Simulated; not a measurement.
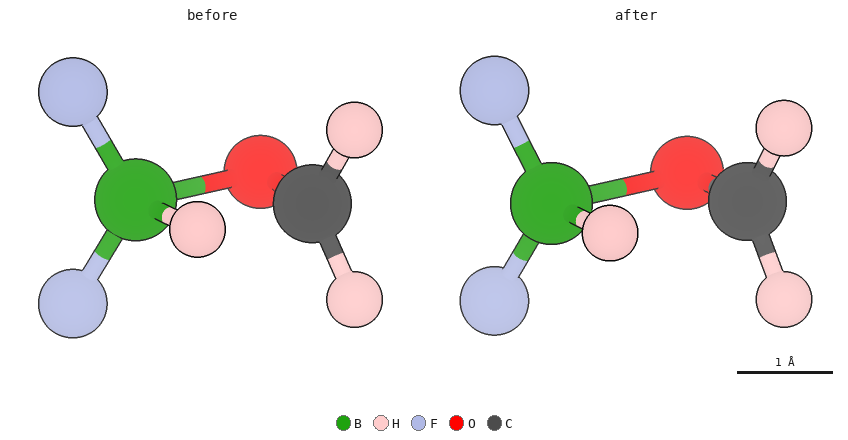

The structure of CH3BF2O (coarse preliminary run) before (left) and after (right) a saddle-point search, at one scale.

A ball-and-stick model, seen at a tilt.

The reaction that was planned forms B1–O5, H2–C6 and breaks B1–H2 (atoms numbered from 1 in input order).

The calculation used RKS PBE0-D4/def2-SVP.

Input file:
```yaml
crystal:
  periodic: [false, false, false]
  atoms:
    - {symbol: B, position_ang: [-0.217204, -0.873987, -0.005805]}
    - {symbol: H, position_ang: [0.905676, -0.310045, -0.180055]}
    - {symbol: F, position_ang: [-0.552125, -1.468009, -1.157485]}
    - {symbol: F, position_ang: [-0.139550, -1.584684, 1.125714]}
    - {symbol: O, position_ang: [-1.119238, 0.514957, 0.228185]}
    - {symbol: C, position_ang: [0.082457, 0.966753, 0.034833]}
    - {symbol: H, position_ang: [0.354888, 1.425113, -0.937590]}
    - {symbol: H, position_ang: [0.684995, 1.330003, 0.892102]}
basis:
  gaussian: {orbitals: def2-SVP}
hamiltonian: {xc: pbe0, dispersion: d4}
saddle:
  f_tol: 0.04
  max_steps: 70
  order_check: false
  mode_guess:
    - [-1.4245, 0.3859, 0.2773]
    - [0.3486, 1.2767, 0.0027]
    - [0.0000, 0.0000, 0.0000]
    - [0.0000, 0.0000, 0.0000]
    - [0.5393, -0.8304, -0.1399]
    - [0.5365, -0.8322, -0.1401]
    - [0.0000, 0.0000, 0.0000]
    - [0.0000, 0.0000, 0.0000]
```

### What changed between the two?

H2 moves most after the best rigid fit: 0.18 Å. By element the largest moves are H 0.18 Å, B 0.16 Å, C 0.14 Å, F 0.08 Å, O 0.04 Å. Near-neighbour distances that change, for instance: H2–C6 1.534 → 1.857 Å, B1–O5 1.673 → 1.823 Å, O5–C6 1.298 → 1.237 Å, B1–H2 1.269 → 1.255 Å. Among the angles between lasting bonds that change: F3–B1–O5 110.7° → 102.6°, H2–B1–F3 107.5° → 114.2°, H2–B1–F4 107.5° → 114.2°. The search converged after 10 steps with a largest force component of 0.0034 eV/Å and a curvature of −8.87 eV/Å² along the mode that it followed.

Timing: the run behind this (8 atoms in its input) took 27 s on 4 threads (processor not recorded). The program was a development build.
